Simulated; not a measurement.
## HfNH₅SO₂: geometry relaxation

The run: geometry relaxation of HfNH₅SO₂. Method and program: RHF/def2-SVP.

The input holds or restrains some coordinates. It belongs to a series of runs on one base structure; here: pulled along the bonds that form and break, towards end B. Figures and captions count atoms from 1; the log counts them from 0 in places.

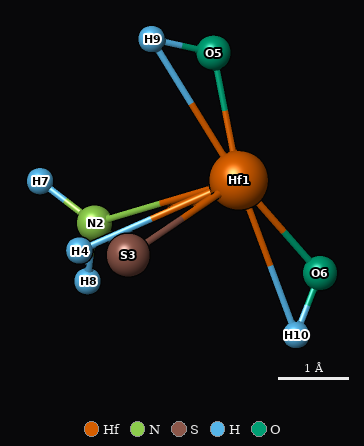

The structure as given in the input (ball-and-stick view, seen at a tilt; atoms are numbered from 1 in the order of the input). Sticks mark near contacts. Bond lengths as drawn: Hf–N 2.67 Å, Hf–O 1.87 Å, Hf–S 2.33 Å, H–Hf 2.42 to 2.52 Å, H–N 1.02 Å and H–O 0.96 to 0.97 Å.

Input file
```yaml
crystal:
  periodic: [false, false, false]
  atoms:
    - { symbol: Hf, position_ang: [-1.0199, -0.2882, -0.6356] }
    - { symbol: "N", position_ang: [0.9078, 0.8182, 0.852] }
    - { symbol: S, position_ang: [0.747, -1.808, -0.5643] }
    - { symbol: H, position_ang: [1.2734, -0.388, 0.4024] }
    - { symbol: O, position_ang: [-0.7498, 0.7835, -2.1443] }
    - { symbol: O, position_ang: [-2.169, -0.7529, 0.7632] }
    - { symbol: H, position_ang: [1.627, 1.462, 0.5378] }
    - { symbol: H, position_ang: [0.995, 0.7718, 1.8626] }
    - { symbol: H, position_ang: [0.1559, 0.7506, -2.4766] }
    - { symbol: H, position_ang: [-1.7674, -1.349, 1.4028] }
basis:
  gaussian: { orbitals: def2-SVP }
hamiltonian:
  xc: hf
relax:
  f_tol: 0.15
  max_steps: 25
  restrain:
    - { distance: [3, 1], at: 1.02, k: 30.0 }
    - { distance: [0, 1], at: 3.76, k: 30.0 }
    - { distance: [3, 2], at: 2.66, k: 30.0 }
```

Command:
```bash
dft run input.yaml --threads 2 --pin off --max-ram 3072MiB --backend cpu --events-out ev --progress --plain --runs-dir out
```

What the program printed
```
The last accepted step is kept in [file] (removed where the run ends without a failure and the disk answers)
Engine: dft, aarch64-unknown-linux-gnu
Functional definition: HF
  exchange = exact_x
  correlation = 0
1230 factors; integrals over basis functions are off by at most 4.7e-4 eV
mean field evaluation 1: about -17731.5190 eV, gradient 6.0e1 eV
mean field evaluation 2: about -17731.6344 eV, gradient 6.0e1 eV
mean field evaluation 4: about -17738.8963 eV, gradient 3.3e0 eV
mean field evaluation 8: about -17738.9784 eV, gradient 3.9e-1 eV
mean field -17738.98001995 eV, -651.8954918207 hartree, gradient 1.4e-5 eV, S^2 0.000000; 0 other end points of the search recorded, 0 dependent functions left out
the calculation of the forces begins
reference -17738.98001995 eV, -651.8954918207 hartree; 28, 28 occupied and 89, 89 virtual orbitals, 1230 factors
relax step   1: F+E_penalty+E_count = -17738.98001995 eV  Δ(F+E_penalty+E_count) = +0.000e0 eV  max|allowed force component| = 5.021e0 eV/Å  E_restraint = 30.37249873 eV  max|allowed force component, restraints' pulls added| = 3.255e1 eV/Å  Δτ_max = 0.0000 Å  (39 SCF iters, accepted)
  distance H 3 - N 1 = 1.3382 Å
  distance Hf 0 - N 1 = 2.6745 Å
  distance H 3 - S 2 = 1.7967 Å
these checks for a lower state are left out or cut short: starts, cluster_reference, orbital_swaps, neighbouring_geometries, increment
1230 factors; integrals over basis functions are off by at most 4.2e-4 eV
mean field evaluation 16: about -17739.0934 eV, gradient 3.3e0 eV
mean field -17739.40569117 eV, -651.9111349493 hartree, gradient 8.9e-6 eV, S^2 0.000000; 0 other end points of the search recorded, 0 dependent functions left out
[... from here on the field's lines of each further geometry are left out, up to the last ...]
relax step   2: F+E_penalty+E_count = -17739.40569117 eV  Δ(F+E_penalty+E_count) = -4.257e-1 eV  max|allowed force component| = 5.829e0 eV/Å  E_restraint = 12.80643874 eV  max|allowed force component, restraints' pulls added| = 2.074e1 eV/Å  Δτ_max = 0.1930 Å  (44 SCF iters, accepted)
relax step   3: F+E_penalty+E_count = -17739.83714652 eV  Δ(F+E_penalty+E_count) = -4.315e-1 eV  max|allowed force component| = 3.486e0 eV/Å  E_restraint = 4.11171951 eV  max|allowed force component, restraints' pulls added| = 8.148e0 eV/Å  Δτ_max = 0.1949 Å  (47 SCF iters, accepted)
relax step   4: F+E_penalty+E_count = -17739.91272227 eV  Δ(F+E_penalty+E_count) = -7.558e-2 eV  max|allowed force component| = 2.091e0 eV/Å  E_restraint = 0.63719063 eV  max|allowed force component, restraints' pulls added| = 3.133e0 eV/Å  Δτ_max = 0.1948 Å  (46 SCF iters, accepted)
relax step   5: F+E_penalty+E_count = -17740.16257380 eV  Δ(F+E_penalty+E_count) = -2.499e-1 eV  max|allowed force component| = 1.598e0 eV/Å  E_restraint = 0.01903967 eV  max|allowed force component, restraints' pulls added| = 1.598e0 eV/Å  Δτ_max = 0.1939 Å  (45 SCF iters, accepted)
relax step   6: F+E_penalty+E_count = -17740.45335943 eV  Δ(F+E_penalty+E_count) = -2.908e-1 eV  max|allowed force component| = 1.293e0 eV/Å  E_restraint = 0.00636902 eV  max|allowed force component, restraints' pulls added| = 1.293e0 eV/Å  Δτ_max = 0.1948 Å  (41 SCF iters, accepted)
relax step   7: F+E_penalty+E_count = -17740.61157892 eV  Δ(F+E_penalty+E_count) = -1.582e-1 eV  max|allowed force component| = 6.282e-1 eV/Å  E_restraint = 0.00634812 eV  max|allowed force component, restraints' pulls added| = 6.282e-1 eV/Å  Δτ_max = 0.2000 Å  (40 SCF iters, accepted)
relax step   8: F+E_penalty+E_count = -17740.68823710 eV  Δ(F+E_penalty+E_count) = -7.666e-2 eV  max|allowed force component| = 7.918e-1 eV/Å  E_restraint = 0.01015571 eV  max|allowed force component, restraints' pulls added| = 7.918e-1 eV/Å  Δτ_max = 0.1947 Å  (39 SCF iters, accepted)
relax step   9: F+E_penalty+E_count = -17740.77241253 eV  Δ(F+E_penalty+E_count) = -8.418e-2 eV  max|allowed force component| = 4.936e-1 eV/Å  E_restraint = 0.00739168 eV  max|allowed force component, restraints' pulls added| = 3.969e-1 eV/Å  Δτ_max = 0.2000 Å  (40 SCF iters, accepted)
relax step  10: F+E_penalty+E_count = -17740.82911539 eV  Δ(F+E_penalty+E_count) = -5.670e-2 eV  max|allowed force component| = 4.022e-1 eV/Å  E_restraint = 0.00724351 eV  max|allowed force component, restraints' pulls added| = 1.861e-1 eV/Å  Δτ_max = 0.2000 Å  (40 SCF iters, accepted)
relax step  11: F+E_penalty+E_count = -17740.86968634 eV  Δ(F+E_penalty+E_count) = -4.057e-2 eV  max|allowed force component| = 3.845e-1 eV/Å  E_restraint = 0.00737989 eV  max|allowed force component, restraints' pulls added| = 1.438e-1 eV/Å  Δτ_max = 0.2000 Å  (40 SCF iters, accepted)
relax step  12: F+E_penalty+E_count = -17740.87302354 eV  Δ(F+E_penalty+E_count) = -3.337e-3 eV  max|allowed force component| = 9.712e-1 eV/Å  E_restraint = 0.00750738 eV  max|allowed force component, restraints' pulls added| = 9.712e-1 eV/Å  Δτ_max = 0.1935 Å  (41 SCF iters, accepted)
the calculation of the forces begins
reference -17740.90142595 eV, -651.9661021887 hartree; 28, 28 occupied and 89, 89 virtual orbitals, 1230 factors
relax step  13: F+E_penalty+E_count = -17740.90142595 eV  Δ(F+E_penalty+E_count) = -2.840e-2 eV  max|allowed force component| = 4.558e-1 eV/Å  E_restraint = 0.00685128 eV  max|allowed force component, restraints' pulls added| = 5.012e-2 eV/Å  Δτ_max = 0.1248 Å  (40 SCF iters, accepted)
  distance H 3 - N 1 = 1.0153 Å
  distance Hf 0 - N 1 = 3.7414 Å
  distance H 3 - S 2 = 2.6694 Å
1230 factors; integrals over basis functions are off by at most 5.3e-4 eV
mean field evaluation 128: about -17740.9014 eV, gradient 1.3e-5 eV
```

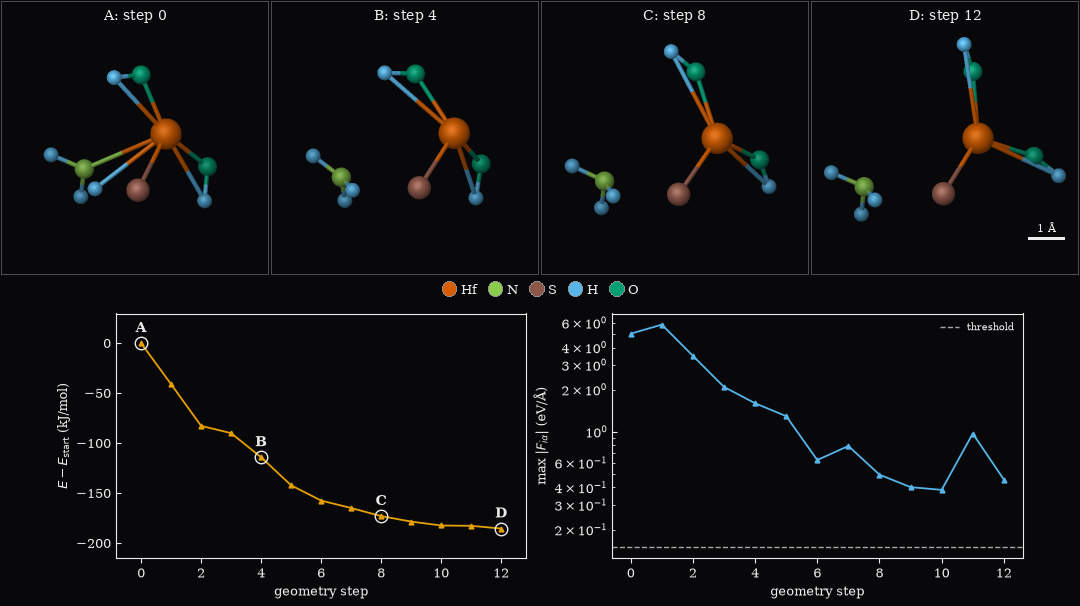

Frames of the restrained relaxation (ball-and-stick view, seen at a tilt) above the curves, on which the letters mark them (the first geometry is step 0 here and step 1 in the log).

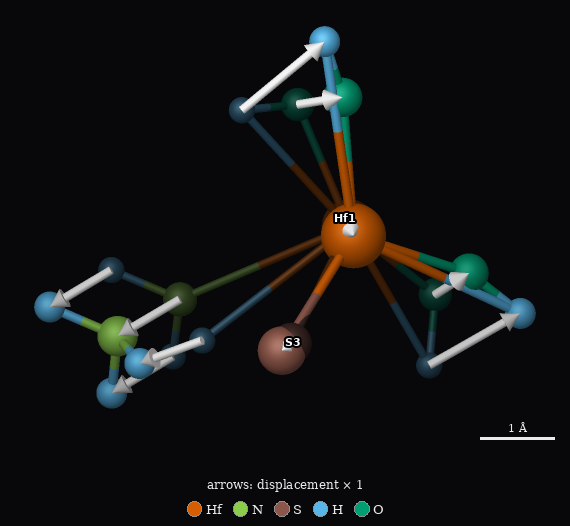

Start (faint) and end (solid) with the displacements as white arrows, at true length (ball-and-stick view, seen at a tilt). The two geometries are laid on each other by the best rigid fit. Over 12 geometry steps the energy falls by 185.4 kJ/mol. The largest force component goes from 5 to 0.46 eV/Å. The largest move after the best rigid fit is that of H9, 1.46 Å. By element the largest moves are H 1.46 Å, N 1.00 Å, O 0.65 Å, Hf 0.28 Å, S 0.17 Å. Among the contacts that change: Hf1–N2 2.675 → 3.741 Å, Hf1–H4 2.519 → 3.405 Å, Hf1–H10 2.416 → 2.837 Å, N2–H4 1.338 → 1.015 Å. New bonds form: N2–H4 (1.34 → 1.02 Å). Bonds break: Hf1–N2 (2.67 → 3.74 Å). Among the angles that change: Hf1–O5–H9 113.2° → 158.3°, O5–Hf1–H10 167.6° → 122.6°, O6–Hf1–H9 167.2° → 122.7°. (Atoms are counted from 1 in the order of the input.)

```
mean field -17740.90142595 eV, -651.9661021887 hartree, gradient 1.3e-5 eV, S^2 0.000000; 1 other end points of the search recorded, 0 dependent functions left out
the calculation of the forces begins
reference -17740.90142595 eV, -651.9661021887 hartree; 28, 28 occupied and 89, 89 virtual orbitals, 1230 factors
Total energy: -17740.90142595 eV, -651.9661021887 hartree
Atom 0 at    -0.960962    -0.506346    -0.722485 Å, force     0.455813     0.208381     0.327150 eV/Å
Atom 1 at     1.777096     0.969750     1.356497 Å, force    -0.379256    -0.324894    -0.354918 eV/Å
Atom 2 at     0.851516    -1.852765    -0.558033 Å, force    -0.143825    -0.233047    -0.189265 eV/Å
Atom 3 at     1.946647     0.050933     0.959265 Å, force     0.102186     0.362180     0.236637 eV/Å
Atom 4 at    -1.245908     0.470579    -2.375254 Å, force     0.014579     0.036324    -0.039858 eV/Å
Atom 5 at    -2.544829    -0.949373     0.308509 Å, force    -0.027687    -0.010680     0.050116 eV/Å
Atom 6 at     2.502831     1.586063     1.033360 Å, force    -0.001061    -0.009612    -0.000395 eV/Å
Atom 7 at     1.861194     0.895857     2.355541 Å, force     0.007061    -0.006973     0.001406 eV/Å
Atom 8 at    -1.088825     0.765923    -3.254084 Å, force    -0.007157    -0.003031    -0.030927 eV/Å
Atom 9 at    -3.098760    -1.430619     0.896683 Å, force    -0.020653    -0.018647     0.000054 eV/Å
Dipole moment:    -0.460982     0.801027     0.200861 e Å
```

Trajectory as extended XYZ (Å, eV, eV/Å), 13 frames, from step=1 to step=13
```
10
Properties=species:S:1:pos:R:3:forces:R:3 step=1 energy=-17738.98002
Hf   -1.0199   -0.2882   -0.6356    5.0213  -1.2988   1.6952
N     0.9078    0.8182    0.8520    0.6240  -3.2528  -1.3629
S     0.7470   -1.8080   -0.5643   -0.3699  -0.8558  -0.6244
H     1.2734   -0.3880    0.4024   -1.1030   3.4778   1.2761
O    -0.7498    0.7835   -2.1443    0.8411   2.3435  -3.2461
O    -2.1690   -0.7529    0.7632   -2.4316  -1.0281   3.0816
H     1.6270    1.4620    0.5378   -0.4671  -0.0736  -0.0395
H     0.9950    0.7718    1.8626   -0.3228   0.0815  -0.3492
H     0.1559    0.7506   -2.4766   -0.9750   0.2934  -0.2237
H    -1.7674   -1.3490    1.4028   -0.8170   0.3128  -0.2072
10
Properties=species:S:1:pos:R:3:forces:R:3 step=2 energy=-17739.40569
Hf   -1.1318   -0.3991   -0.7471    4.5547  -2.7583   0.6313
N     1.0427    0.8389    0.9269   -1.7032  -5.8289  -3.8000
S     0.6952   -1.9272   -0.6492   -1.8716   0.6267  -0.5864
H     1.3022   -0.2241    0.4995   -0.5544   4.1811   1.8998
O    -0.7505    0.8036   -2.1711    0.4368   1.7709  -1.7044
O    -2.1944   -0.7588    0.7852   -1.5329  -0.2033   2.0393
H     1.6515    1.4840    0.5406    1.3876   1.4936  -0.2665
H     1.0066    0.7796    1.8923    0.3024   0.3121   1.9842
H     0.1521    0.7529   -2.4813   -0.4481   0.3250  -0.3447
H    -1.7736   -1.3498    1.4044   -0.5713   0.0812   0.1473
10
Properties=species:S:1:pos:R:3:forces:R:3 step=3 energy=-17739.83715
Hf   -1.2265   -0.5268   -0.8599    3.4861  -2.3435   0.3402
N     1.1440    0.8369    0.9742   -2.1599  -2.6309  -2.3847
S     0.6300   -1.9979   -0.7162   -2.1132   0.9545  -0.5397
H     1.3381   -0.0824    0.5890    0.3244   0.5425   0.4344
O    -0.7473    0.8202   -2.1783   -0.0064   0.7013  -0.3674
O    -2.2037   -0.7546    0.8016   -0.5697   0.1794   0.6394
H     1.6805    1.5118    0.5364    1.2393   1.5905   0.0021
H     1.0149    0.7849    1.9311    0.3368   0.6063   1.8861
H     0.1497    0.7575   -2.4864   -0.1500   0.3492  -0.3084
H    -1.7797   -1.3497    1.4085   -0.3873   0.0507   0.2979
10
Properties=species:S:1:pos:R:3:forces:R:3 step=4 energy=-17739.91272
Hf   -1.2998   -0.6692   -0.9707    2.0910  -0.6360   0.6010
N     1.2244    0.8658    1.0275   -1.5385  -1.6623  -1.5884
S     0.5427   -2.0369   -0.7783   -1.3305   0.3728  -0.4660
H     1.3897   -0.0365    0.6368    0.3508  -0.1687   0.0804
O    -0.7502    0.8181   -2.1667   -0.2176  -0.3907   0.2905
O    -2.1991   -0.7476    0.7951    0.1191   0.0051  -0.4705
H     1.7138    1.5646    0.5481    0.6996   1.1172   0.4348
H     1.0280    0.8157    1.9851    0.3935   0.7822   1.0681
H     0.1423    0.7693   -2.4921   -0.2268   0.3505  -0.1246
H    -1.7918   -1.3431    1.4153   -0.3409   0.2300   0.1746
10
Properties=species:S:1:pos:R:3:forces:R:3 step=5 energy=-17740.16257
Hf   -1.2693   -0.8439   -1.0491   -0.4216   1.0820   0.3198
N     1.2824    0.8729    1.0613   -1.0777  -1.2670  -1.1601
S     0.5454   -2.0773   -0.8094    0.7454  -0.9224  -0.1117
H     1.4679   -0.0463    0.6731    0.2343   0.6732   0.4573
O    -0.8579    0.7296   -2.1843    1.3416  -0.1859  -0.2154
O    -2.2625   -0.7829    0.6666    0.9386  -0.8531   0.9662
H     1.8013    1.6008    0.6266    0.3368   0.2400   0.4832
H     1.1249    0.8651    2.0428    0.4628   0.3801   0.2165
H     0.0535    0.8995   -2.4875   -1.5984  -0.0287   0.3323
H    -1.8857   -1.2174    1.4600   -0.9617   0.8817  -1.2883
10
Properties=species:S:1:pos:R:3:forces:R:3 step=6 energy=-17740.45336
Hf   -1.2231   -0.9182   -1.0685    0.1186   0.7234   0.4563
N     1.2758    0.8829    1.0656   -0.2969  -0.4010  -0.3378
S     0.6583   -2.0991   -0.7667    0.0642  -0.4106  -0.1887
H     1.5234   -0.0390    0.7063    0.1034   0.7209   0.4205
O    -0.9411    0.6679   -2.2106    1.1190  -0.0056  -0.2523
O    -2.3090   -0.8139    0.5786    0.6451  -0.6129   0.8754
H     1.9133    1.5824    0.7114   -0.1019  -0.3315   0.3115
H     1.2630    0.8748    2.0762    0.2345   0.0397  -0.4070
H    -0.0982    1.0036   -2.5516   -1.2929  -0.2850   0.3525
H    -2.0623   -1.1413    1.4593   -0.5931   0.5626  -1.2303
10
Properties=species:S:1:pos:R:3:forces:R:3 step=7 energy=-17740.61158
Hf   -1.1491   -0.8951   -1.0204    0.0768   0.4466   0.2709
N     1.3320    0.9215    1.1144   -0.2811  -0.3946  -0.3471
S     0.7305   -2.0970   -0.7365    0.0223  -0.2776  -0.1359
H     1.5109   -0.0032    0.7286    0.1923   0.5389   0.3651
O    -0.9958    0.6198   -2.2673    0.5573   0.0051  -0.0513
O    -2.3602   -0.8639    0.5310    0.3535  -0.2419   0.3932
H     2.0372    1.5572    0.7779   -0.0508  -0.1436   0.0876
H     1.3924    0.8730    2.1184    0.0683  -0.0158  -0.1459
H    -0.2459    1.0427   -2.6806   -0.6282  -0.1436   0.1199
H    -2.2519   -1.1550    1.4346   -0.3104   0.2266  -0.5564
10
Properties=species:S:1:pos:R:3:forces:R:3 step=8 energy=-17740.68824
Hf   -1.1181   -0.8803   -0.9974    0.3458   0.4673   0.3947
N     1.3903    0.8978    1.1324    0.0771  -0.5754  -0.2972
S     0.7860   -2.0556   -0.6917   -0.1707  -0.2566  -0.2169
H     1.6840   -0.0241    0.8021   -0.1111   0.6864   0.3024
O    -1.0414    0.6010   -2.2871    0.6552   0.1540  -0.3528
O    -2.3949   -0.8753    0.4966    0.1754  -0.3569   0.5825
H     2.0776    1.5630    0.8160   -0.0750  -0.0501  -0.0186
H     1.4397    0.8878    2.1379   -0.0428  -0.0259  -0.0393
H    -0.3871    1.0648   -2.8130   -0.7381  -0.3588   0.4370
H    -2.4360   -1.1792    1.4041   -0.1158   0.3159  -0.7918
10
Properties=species:S:1:pos:R:3:forces:R:3 step=9 energy=-17740.77241
Hf   -1.0610   -0.8279   -0.9410    0.2429   0.4094   0.3329
N     1.4759    0.9165    1.1858   -0.1481  -0.4618  -0.3253
S     0.8299   -2.0319   -0.6584   -0.1261  -0.2421  -0.1883
H     1.7286   -0.0038    0.8324    0.0122   0.4936   0.2627
O    -1.0831    0.5603   -2.3284    0.3098   0.0245  -0.0860
O    -2.4395   -0.9183    0.4534    0.1545  -0.1456   0.2261
H     2.1681    1.5685    0.8573   -0.0246  -0.0114  -0.0058
H     1.5448    0.8875    2.1887   -0.0190  -0.0064  -0.0099
H    -0.5416    1.0595   -2.9277   -0.3466  -0.1890   0.1904
H    -2.6221   -1.2105    1.3379   -0.0550   0.1288  -0.3969
10
Properties=species:S:1:pos:R:3:forces:R:3 step=10 energy=-17740.82912
Hf   -1.0177   -0.7623   -0.8850    0.3091   0.3522   0.3314
N     1.5603    0.9312    1.2335   -0.2869  -0.3934  -0.3412
S     0.8588   -1.9981   -0.6286   -0.1147  -0.2498  -0.1855
H     1.7877    0.0122    0.8660    0.0738   0.4022   0.2446
O    -1.1233    0.5307   -2.3477    0.1483   0.0064  -0.0599
O    -2.4666   -0.9348    0.4162    0.0605  -0.0897   0.1172
H     2.2590    1.5756    0.9062    0.0051   0.0000  -0.0003
H     1.6292    0.8889    2.2355    0.0024  -0.0032   0.0017
H    -0.7012    1.0156   -3.0400   -0.1641  -0.0837   0.0780
H    -2.7862   -1.2590    1.2441   -0.0335   0.0590  -0.1861
10
Properties=species:S:1:pos:R:3:forces:R:3 step=11 energy=-17740.86969
Hf   -0.9891   -0.6652   -0.8194    0.3665   0.2728   0.3161
N     1.6496    0.9500    1.2845   -0.3605  -0.3845  -0.3686
S     0.8645   -1.9472   -0.5998   -0.1658  -0.2078  -0.1867
H     1.8479    0.0301    0.9031    0.1012   0.3833   0.2461
O    -1.1681    0.5016   -2.3741    0.0870   0.0146  -0.0083
O    -2.5036   -0.9570    0.3772    0.0476  -0.0285   0.0742
H     2.3614    1.5803    0.9585    0.0118   0.0022   0.0054
H     1.7230    0.8929    2.2852    0.0131   0.0011   0.0074
H    -0.8535    0.9420   -3.1466   -0.1001  -0.0805   0.0582
H    -2.9320   -1.3275    1.1315   -0.0009   0.0272  -0.1438
10
Properties=species:S:1:pos:R:3:forces:R:3 step=12 energy=-17740.87302
Hf   -0.9612   -0.5926   -0.7682    0.2194   0.4271   0.3297
N     1.7207    0.9608    1.3285   -0.3804  -0.3893  -0.3859
S     0.8707   -1.9045   -0.5746   -0.0999  -0.2817  -0.1964
H     1.9053    0.0421    0.9361    0.1034   0.3958   0.2577
O    -1.2020    0.4979   -2.3679    0.2523   0.2612  -0.8890
O    -2.5199   -0.9412    0.3519   -0.4685  -0.5286   0.6071
H     2.4329    1.5881    0.9977    0.0125  -0.0022   0.0116
H     1.8060    0.8945    2.3278    0.0146   0.0014  -0.0006
H    -0.9982    0.8498   -3.2362   -0.2305  -0.3847   0.9712
H    -3.0545   -1.3951    1.0049    0.5771   0.5009  -0.7054
10
Properties=species:S:1:pos:R:3:forces:R:3 step=13 energy=-17740.90143
Hf   -0.9610   -0.5063   -0.7225    0.4558   0.2084   0.3271
N     1.7771    0.9698    1.3565   -0.3793  -0.3249  -0.3549
S     0.8515   -1.8528   -0.5580   -0.1438  -0.2330  -0.1893
H     1.9466    0.0509    0.9593    0.1022   0.3622   0.2366
O    -1.2459    0.4706   -2.3753    0.0146   0.0363  -0.0399
O    -2.5448   -0.9494    0.3085   -0.0277  -0.0107   0.0501
H     2.5028    1.5861    1.0334   -0.0011  -0.0096  -0.0004
H     1.8612    0.8959    2.3555    0.0071  -0.0070   0.0014
H    -1.0888    0.7659   -3.2541   -0.0072  -0.0030  -0.0309
H    -3.0988   -1.4306    0.8967   -0.0207  -0.0186   0.0001
```

Results in brief

- outcome: converged under the restraints of the input
- total energy: −17740.9014 eV
- mean-field energy: −17740.9014 eV
- largest force (length of the vector) at the end, held atoms and coordinates included: 0.613 eV/Å
- hardware: 2 threads of Arm Neoverse V2, 24 GiB of memory available, shared host
- wall time: 22 s (CPU time 42 s)
- peak memory: 0.25 GiB
